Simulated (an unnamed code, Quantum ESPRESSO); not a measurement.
# hBN, 4×4 cell, one N replaced by O: simulated STM images, part 2 of 6

What would a tunnelling microscope show on hBN, 4×4 cell, one N replaced by O at either bias?

Quantum ESPRESSO 7.5; plane-wave DFT, LDA, GBRV ultrasoft pseudopotentials; geometry and cross-check by the unnamed code with PAW datasets.

So far. Step 2 (Geometry from the unnamed code): The relaxation lowers the energy by 6 meV an atom.

## 3. Ground state

Both faces are alike, so no dipole correction is needed.

Level of this step: plane-wave DFT, LDA, GBRV ultrasoft pseudopotentials (Quantum ESPRESSO 7.5).

scf.in

```
&control
  prefix = 'scf'
  outdir = './out'
  pseudo_dir = './pseudo'
  calculation = 'scf'
  tprnfor = .true.
/
&system
  ibrav = 0
  nat = 32
  ntyp = 3
  ecutwfc = 40
  ecutrho = 200
  occupations = 'smearing'
  smearing = 'gaussian'
  degauss = 0.01
  nspin = 2
  starting_magnetization(1) = 0.17
/
&electrons
  conv_thr = 1e-07
  mixing_beta = 0.4
  electron_maxstep = 120
  mixing_mode = 'local-TF'
/
ATOMIC_SPECIES
  O   15.9990  o_lda_v1.2.uspp.F.UPF
  N   14.0070  n_lda_v1.2.uspp.F.UPF
  B   10.8100  b_lda_v1.4.uspp.F.UPF
CELL_PARAMETERS angstrom
  10.04799999998496 0.00000000000000 0.00000000000000
  -5.02399999999248 8.70182325721302 0.00000000000000
  0.00000000000000 0.00000000000000 15.00000000000000
ATOMIC_POSITIONS crystal
  O   0.166666666667 0.083333333333 0.500000000000
  N   0.166970280130 0.332789276757 0.500000000000
  N   0.166756115350 0.583378057675 0.500000000000
  N   0.166970280130 0.834181003373 0.500000000000
  N   0.415818996627 0.083029719870 0.500000000000
  N   0.415818996627 0.332789276757 0.500000000000
  N   0.416745081916 0.583490163831 0.500000000000
  N   0.416745081916 0.833254918084 0.500000000000
  N   0.666621942325 0.083243884650 0.500000000000
  N   0.666546282835 0.333273141417 0.500000000000
  N   0.666621942325 0.583378057675 0.500000000000
  N   0.666509836169 0.833254918084 0.500000000000
  N   0.917210723243 0.083029719870 0.500000000000
  N   0.916726858583 0.333273141417 0.500000000000
  N   0.916726858583 0.583453717165 0.500000000000
  N   0.917210723243 0.834181003373 0.500000000000
  B   0.080602535435 0.169397464565 0.500000000000
  B   0.083212860798 0.417008223438 0.500000000000
  B   0.083212860798 0.666204637360 0.500000000000
  B   0.080602535435 0.911205070870 0.500000000000
  B   0.338794929130 0.169397464565 0.500000000000
  B   0.334019623459 0.418039246919 0.500000000000
  B   0.333820958045 0.666910479023 0.500000000000
  B   0.334019623459 0.915980376541 0.500000000000
  B   0.583795362640 0.166787139202 0.500000000000
  B   0.583795362640 0.417008223438 0.500000000000
  B   0.583089520977 0.666910479023 0.500000000000
  B   0.583089520977 0.916179041955 0.500000000000
  B   0.832991776562 0.166787139202 0.500000000000
  B   0.833333333333 0.416666666667 0.500000000000
  B   0.832991776562 0.666204637360 0.500000000000
  B   0.831960753081 0.915980376541 0.500000000000
K_POINTS automatic
  3 3 1 0 0 0
```

The run is started by

```sh
OMP_NUM_THREADS=1 mpirun -n 8 pw.x -nk 1 -in scf.in > scf.out
```

What it wrote:

```text
Program PWSCF v.7.5 starts
[citation notice left out]

     Parallel version (MPI & OpenMP), running on       8 processor cores
     Number of MPI processes:                 8
     Threads/MPI process:                     1

     MPI processes distributed on     1 nodes
[...]
Current dimensions of program PWSCF are:
     Max number of different atomic species (ntypx) = 10
     Max number of k-points (npk) =  40000
     Max angular momentum in pseudopotentials (lmaxx) =  4
     Message from routine setup:
     using ibrav=0 with symmetry is DISCOURAGED, use correct ibrav instead

     R & G space division:  proc/nbgrp/npool/nimage =       8
     Subspace diagonalization in iterative solution of the eigenvalue problem:
     a serial algorithm will be used

     Parallelization info
     --------------------
     sticks:   dense  smooth     PW     G-vecs:    dense   smooth      PW
     Min         619     498    133                52824    37814    5239
     Max         620     499    134                52827    37819    5244
     Sum        4957    3985   1069               422599   302527   41939

     Using Slab Decomposition

     bravais-lattice index     =            0
     lattice parameter (alat)  =      18.9880  a.u.
     unit-cell volume          =    8850.7025 (a.u.)^3
     number of atoms/cell      =           32
     number of atomic types    =            3
     number of electrons       =       129.00
     number of Kohn-Sham states=           78
     kinetic-energy cutoff     =      40.0000  Ry
     charge density cutoff     =     200.0000  Ry
     scf convergence threshold =      1.0E-07
     mixing beta               =       0.4000
     number of iterations used =            8  local-TF  mixing
     Exchange-correlation=  SLA  PZ   NOGX NOGC
                           (   1   1   0   0   0   0   0)

     celldm(1)=  18.987968  celldm(2)=   0.000000  celldm(3)=   0.000000
     celldm(4)=   0.000000  celldm(5)=   0.000000  celldm(6)=   0.000000

     crystal axes: (cart. coord. in units of alat)
               a(1) = (   1.000000   0.000000   0.000000 )
               a(2) = (  -0.500000   0.866025   0.000000 )
               a(3) = (   0.000000   0.000000   1.492834 )

     reciprocal axes: (cart. coord. in units 2 pi/alat)
               b(1) = (  1.000000  0.577350 -0.000000 )
               b(2) = (  0.000000  1.154701  0.000000 )
               b(3) = (  0.000000 -0.000000  0.669867 )

     PseudoPot. # 1 for O  read from file:
     ./pseudo/o_lda_v1.2.uspp.F.UPF
     Pseudo is Ultrasoft + core correction, Zval =  6.0
     Generated by new atomic code, or converted to UPF format
     Using radial grid of  737 points,  5 beta functions with:
                l(1) =   0
                l(2) =   0
                l(3) =   1
                l(4) =   1
                l(5) =   2
     Q(r) pseudized with  8 coefficients,  rinner =    0.900   0.900   0.900
                                                       0.900   0.900

     PseudoPot. # 2 for N  read from file:
     ./pseudo/n_lda_v1.2.uspp.F.UPF
     Pseudo is Ultrasoft + core correction, Zval =  5.0
     Generated by new atomic code, or converted to UPF format
     Using radial grid of  729 points,  4 beta functions with:
                l(1) =   0
                l(2) =   0
                l(3) =   1
                l(4) =   1
     Q(r) pseudized with  8 coefficients,  rinner =    0.900   0.900   0.900

     PseudoPot. # 3 for B  read from file:
     ./pseudo/b_lda_v1.4.uspp.F.UPF
     Pseudo is Ultrasoft + core correction, Zval =  3.0
     Generated by new atomic code, or converted to UPF format
     Using radial grid of  781 points,  4 beta functions with:
                l(1) =   0
                l(2) =   0
                l(3) =   1
                l(4) =   1
     Q(r) pseudized with  8 coefficients,  rinner =    1.100   1.100   1.100

     atomic species   valence    mass     pseudopotential
     O                 6.00    15.99900     O ( 1.00)
     N                 5.00    14.00700     N ( 1.00)
     B                 3.00    10.81000     B ( 1.00)

     Starting magnetic structure
     atomic species   magnetization
     O               0.170
     N               0.000
     B               0.000

     12 Sym. Ops. (no inversion) found ( 8 have fractional translation)

   Cartesian axes

     site n.     atom                  positions (alat units)
         1        O      tau(   1) = (   0.1250000   0.0721688   0.7464172  )
         2        N      tau(   2) = (   0.0005756   0.2882040   0.7464172  )
         3        N      tau(   3) = (  -0.1249329   0.5052202   0.7464172  )
         4        N      tau(   4) = (  -0.2501202   0.7224219   0.7464172  )
         5        N      tau(   5) = (   0.3743041   0.0719058   0.7464172  )
         6        N      tau(   6) = (   0.2494244   0.2882040   0.7464172  )
         7        N      tau(   7) = (   0.1250000   0.5053173   0.7464172  )
         8        N      tau(   8) = (   0.0001176   0.7216199   0.7464172  )
         9        N      tau(   9) = (   0.6250000   0.0720913   0.7464172  )
        10        N      tau(  10) = (   0.4999097   0.2886230   0.7464172  )
        11        N      tau(  11) = (   0.3749329   0.5052202   0.7464172  )
        12        N      tau(  12) = (   0.2498824   0.7216199   0.7464172  )
        13        N      tau(  13) = (   0.8756959   0.0719058   0.7464172  )
        14        N      tau(  14) = (   0.7500903   0.2886230   0.7464172  )
        15        N      tau(  15) = (   0.6250000   0.5052857   0.7464172  )
        16        N      tau(  16) = (   0.5001202   0.7224219   0.7464172  )
        17        B      tau(  17) = (  -0.0040962   0.1467025   0.7464172  )
        18        B      tau(  18) = (  -0.1252913   0.3611397   0.7464172  )
        19        B      tau(  19) = (  -0.2498895   0.5769501   0.7464172  )
        20        B      tau(  20) = (  -0.3750000   0.7891267   0.7464172  )
        21        B      tau(  21) = (   0.2540962   0.1467025   0.7464172  )
        22        B      tau(  22) = (   0.1250000   0.3620326   0.7464172  )
        23        B      tau(  23) = (   0.0003657   0.5775614   0.7464172  )
        24        B      tau(  24) = (  -0.1239706   0.7932623   0.7464172  )
        25        B      tau(  25) = (   0.5004018   0.1444419   0.7464172  )
        26        B      tau(  26) = (   0.3752913   0.3611397   0.7464172  )
        27        B      tau(  27) = (   0.2496343   0.5775614   0.7464172  )
[...]
-7.1050  -6.9381  -6.8272  -6.8272  -6.7317  -6.1956  -5.3242  -5.3242
    -5.0425  -5.0300  -5.0300  -4.9136  -4.9136  -4.6972  -4.6972  -4.6867
     0.5952   0.7687   0.7687   0.8866   1.3879   1.6969   1.6969   1.7442
     1.8974   1.8974   2.0949   2.2796   2.5257   2.8456

          k = 0.0000 0.3849 0.0000 ( 37827 PWs)   bands (ev):

   -25.1756 -20.9522 -20.5773 -20.3879 -20.0848 -19.6505 -19.4287 -19.2653
   -19.0246 -18.6596 -18.5251 -18.3001 -18.2183 -18.0862 -17.8206 -17.7753
   -13.2701 -13.2196 -12.3822 -12.0652 -12.0091 -11.9409 -11.8628 -11.0426
   -10.9847 -10.7754 -10.4854 -10.2953  -9.9930  -9.9327  -9.7289  -9.5012
    -9.3589  -8.8487  -8.7940  -8.6142  -8.4246  -8.4110  -8.2786  -8.2292
    -8.0969  -7.9708  -7.8922  -7.6713  -7.5720  -7.4321  -7.3460  -7.3247
    -6.8937  -6.8284  -6.8267  -6.5515  -6.3192  -6.2244  -5.9984  -5.8452
    -5.5500  -5.4986  -5.2454  -4.9598  -4.7926  -4.7322  -4.2780  -4.1539
     0.7312   0.8661   0.9013   1.0632   1.1033   1.3858   1.5267   1.5725
     1.7880   2.2653   2.3904   2.5028   2.5635   2.6159

          k = 0.3333 0.5774 0.0000 ( 37791 PWs)   bands (ev):

   -25.1755 -20.8182 -20.7738 -20.4879 -19.7904 -19.7787 -19.4015 -18.9576
   -18.9325 -18.7758 -18.7622 -18.6930 -18.2349 -17.8611 -17.8516 -17.6332
   -13.2378 -13.2139 -12.3202 -12.1170 -11.9004 -11.5721 -11.5257 -11.4420
   -11.3603 -11.3367 -10.9098  -9.9485  -9.9408  -9.7090  -9.5678  -9.3617
    -9.2482  -9.1951  -8.5309  -8.5242  -8.5023  -8.4693  -8.2255  -8.0897
    -7.9806  -7.9703  -7.8551  -7.7870  -7.7480  -7.7110  -7.0996  -7.0383
    -6.9405  -6.8058  -6.6450  -6.4631  -6.2084  -6.0571  -5.9110  -5.8919
    -5.7764  -5.7296  -5.6579  -5.6257  -4.7771  -4.3696  -4.2919  -3.9165
     0.6848   0.7069   0.7733   0.9200   1.3607   1.6078   1.6757   1.7150
     2.1734   2.2994   2.3188   2.3807   2.3953   2.6181

 ------ SPIN DOWN ----------

          k = 0.0000 0.0000 0.0000 ( 37815 PWs)   bands (ev):

   -25.1698 -21.0363 -20.2287 -20.2287 -20.0260 -20.0260 -19.9500 -19.3574
   -18.4344 -18.3437 -18.3437 -18.2578 -18.2578 -18.0895 -18.0895 -18.0586
   -13.3556 -13.3556 -12.6839 -11.9254 -11.9254 -11.4959 -11.4542 -11.4339
   -11.4339 -10.2899 -10.2899  -9.7695  -9.7695  -9.7549  -9.6583  -9.6010
    -9.1889  -9.1889  -9.0831  -8.9154  -8.9154  -8.8471  -8.5560  -8.1384
    -8.1384  -8.0759  -7.6389  -7.6389  -7.4451  -7.4451  -7.3922  -7.1032
    -7.1032  -6.9361  -6.8256  -6.8256  -6.7307  -6.1896  -5.3229  -5.3229
    -5.0402  -5.0244  -5.0244  -4.9104  -4.9104  -4.6949  -4.6949  -4.6848
     0.6172   0.7829   0.7829   0.8916   1.3967   1.7123   1.7123   1.7507
     1.9105   1.9105   2.0968   2.2836   2.5299   2.8502

          k = 0.0000 0.3849 0.0000 ( 37827 PWs)   bands (ev):

   -25.1698 -20.9501 -20.5751 -20.3854 -20.0825 -19.6485 -19.4267 -19.2634
   -19.0228 -18.6581 -18.5236 -18.2986 -18.2171 -18.0853 -17.8196 -17.7743
   -13.2649 -13.2142 -12.3779 -12.0622 -12.0057 -11.9378 -11.8595 -11.0398
   -10.9817 -10.7720 -10.4823 -10.2920  -9.9902  -9.9297  -9.7172  -9.4979
    -9.3557  -8.8465  -8.7912  -8.6088  -8.4222  -8.4086  -8.2765  -8.2268
    -8.0916  -7.9688  -7.8859  -7.6692  -7.5701  -7.4306  -7.3398  -7.3226
    -6.8884  -6.8265  -6.8249  -6.5466  -6.3133  -6.2230  -5.9937  -5.8437
    -5.5487  -5.4946  -5.2410  -4.9560  -4.7900  -4.7298  -4.2755  -4.1522
     0.7521   0.8848   0.9189   1.0730   1.1086   1.3964   1.5371   1.5843
     1.7924   2.2686   2.3946   2.5066   2.5731   2.6169

          k = 0.3333 0.5774 0.0000 ( 37791 PWs)   bands (ev):

   -25.1697 -20.8163 -20.7713 -20.4854 -19.7881 -19.7764 -19.3999 -18.9558
   -18.9303 -18.7744 -18.7608 -18.6916 -18.2336 -17.8601 -17.8507 -17.6323
   -13.2329 -13.2081 -12.3167 -12.1134 -11.8962 -11.5692 -11.5225 -11.4384
   -11.3578 -11.3337 -10.9064  -9.9447  -9.9380  -9.6971  -9.5648  -9.3585
    -9.2462  -9.1928  -8.5278  -8.5197  -8.5005  -8.4631  -8.2228  -8.0872
    -7.9788  -7.9686  -7.8535  -7.7851  -7.7455  -7.7051  -7.0935  -7.0320
    -6.9385  -6.8040  -6.6433  -6.4587  -6.2065  -6.0561  -5.9043  -5.8904
    -5.7716  -5.7258  -5.6545  -5.6217  -4.7742  -4.3667  -4.2903  -3.9152
     0.7028   0.7273   0.7920   0.9290   1.3676   1.6197   1.6783   1.7187
     2.1865   2.3067   2.3328   2.3905   2.4056   2.6211

     the Fermi energy is     0.6752 ev

!    total energy              =    -439.54620025 Ry
     estimated scf accuracy    <       0.00000008 Ry
     smearing contrib. (-TS)   =      -0.00792937 Ry
     internal energy E=F+TS    =    -439.53827088 Ry

     The total energy is F=E-TS. E is the sum of the following terms:
     one-electron contribution =   -2524.29140236 Ry
     hartree contribution      =    1288.51914047 Ry
     xc contribution           =    -135.80733073 Ry
     ewald contribution        =     932.04132174 Ry

     total magnetization       =     0.11 Bohr mag/cell
     absolute magnetization    =     0.13 Bohr mag/cell

     convergence has been achieved in  16 iterations

     negative rho (up, down):  1.470E-03 1.488E-03

     Forces acting on atoms (cartesian axes, Ry/au):

     atom    1 type  1   force =     0.00000000    0.00000000    0.00000000
     atom    2 type  2   force =     0.00011940   -0.00091781    0.00000000
     atom    3 type  2   force =     0.00027070    0.00015629    0.00000000
     atom    4 type  2   force =    -0.00073515    0.00056231    0.00000000
     atom    5 type  2   force =    -0.00085455    0.00035550    0.00000000
     atom    6 type  2   force =    -0.00011940   -0.00091781    0.00000000
     atom    7 type  2   force =    -0.00000000   -0.00084364    0.00000000
     atom    8 type  2   force =    -0.00073061    0.00042182    0.00000000
     atom    9 type  2   force =     0.00000000   -0.00031257   -0.00000000
     atom   10 type  2   force =    -0.00022825   -0.00013178    0.00000000
     atom   11 type  2   force =    -0.00027070    0.00015629    0.00000000
     atom   12 type  2   force =     0.00073061    0.00042182   -0.00000000
     atom   13 type  2   force =     0.00085455    0.00035550   -0.00000000
     atom   14 type  2   force =     0.00022825   -0.00013178    0.00000000
     atom   15 type  2   force =    -0.00000000    0.00026356    0.00000000
     atom   16 type  2   force =     0.00073515    0.00056231   -0.00000000
     atom   17 type  3   force =     0.00251726   -0.00145334    0.00000000
     atom   18 type  3   force =    -0.00053020    0.00026082    0.00000000
     atom   19 type  3   force =    -0.00003922   -0.00058958    0.00000000
     atom   20 type  3   force =     0.00000000    0.00290668   -0.00000000
     atom   21 type  3   force =    -0.00251726   -0.00145334    0.00000000
     atom   22 type  3   force =     0.00000000    0.00049873   -0.00000000
     atom   23 type  3   force =    -0.00017795   -0.00010274    0.00000000
     atom   24 type  3   force =     0.00043191   -0.00024936    0.00000000
     atom   25 type  3   force =     0.00049098    0.00032876    0.00000000
     atom   26 type  3   force =     0.00053020    0.00026082    0.00000000
     atom   27 type  3   force =     0.00017795   -0.00010274    0.00000000
     atom   28 type  3   force =    -0.00000000    0.00020548    0.00000000
     atom   29 type  3   force =    -0.00049098    0.00032876    0.00000000
     atom   30 type  3   force =     0.00000000    0.00000000    0.00000000
     atom   31 type  3   force =     0.00003922   -0.00058958    0.00000000
     atom   32 type  3   force =    -0.00043191   -0.00024936    0.00000000

     Total force =     0.006008     Total SCF correction =     0.000146

[...]
=------------------------------------------------------------------------------=
   JOB DONE.
=------------------------------------------------------------------------------=
```

Numbers from this step:

| Property | Result |
| --- | --- |
| free energy | -5980.3307 eV |
| energy at zero smearing | -5980.2768 eV |
| Fermi energy | 0.6752 eV |
| magnetization | 0.11 μB |
| absolute magnetization | 0.13 μB |

## 4. Potential by pp.x

The electrostatic potential (plot_num = 11) is written and averaged over planes.

pot.in

```
&inputpp
  prefix = 'scf'
  outdir = './out'
  filplot = 'pot.dat'
  plot_num = 11
/
```

The run is started by

```sh
OMP_NUM_THREADS=1 mpirun -n 8 pp.x -in pot.in > pot.out
```

What it wrote:

```text
[banner, memory and clock lines left out]
Program POST-PROC v.7.5 starts

          URL

     ./out/scf.save/

     IMPORTANT: XC functional enforced from input :
     Exchange-correlation= PZ
                           (   1   1   0   0   0   0   0)
     Any further DFT definition will be discarded
     Please, verify this is what you really want

     negative rho (up, down):  1.470E-03 1.488E-03

     Calling punch_plot, plot_num =  11
     Writing data to file  pot.dat
     Message from routine chdens:
     namelist plot not found or invalid, exiting
```

Numbers from this step:

```
work function of the upper face                                       : 1.685 eV
slope of the potential above                                          : 9.46e-5 eV/Å
upper vacuum line continued to the top atoms, over the Fermi level    : 1.684 eV
work function of the lower face                                       : 1.685 eV
slope of the potential below                                          : -8.05e-5 eV/Å
lower vacuum line continued to the bottom atoms, over the Fermi level : 1.684 eV
```

Electrostatic potential energy of an electron; zero at the Fermi level. The potential energy, planar mean by z:

| z (Å) | potential energy, planar mean (eV) |
| --- | --- |
| 0 | 1.68 |
| 1 | 1.68 |
| 2 | 1.68 |
| 3 | 1.68 |
| 4 | 1.68 |
| 5 | 1.67 |
| 6 | 1.26 |
| 7 | -10.7 |
| 8 | -10.7 |
| 9 | 1.26 |
| 10 | 1.67 |
| 11 | 1.68 |
| 12 | 1.68 |
| 13 | 1.68 |
| 14 | 1.68 |

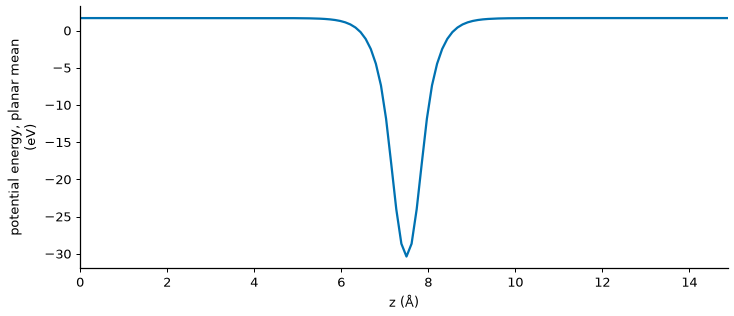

Potential energy, planar mean against z.

The vacuum is flat to 0.1 meV/Å, so its level is well defined. Inside the slab the curve depends on the local part of the pseudopotentials; only the vacuum level has a meaning of its own.

(Part 2 of 6 ends here.)

[Logs are printed without paths, hosts, clocks, repeated set-up lines and the standing remarks that a program may print on its own settings, such as how far it seeks lower states.]

[Hosts, paths, dates, database ids (printed as entryN), source tags and the programs' standing remarks are cut or masked in the printed files.]

[Maps of the electrostatic potential energy from the unnamed code leave out the sawtooth potential of an applied field or a dipole correction, so their vacuum need not be flat; planar profiles and work functions include it.]
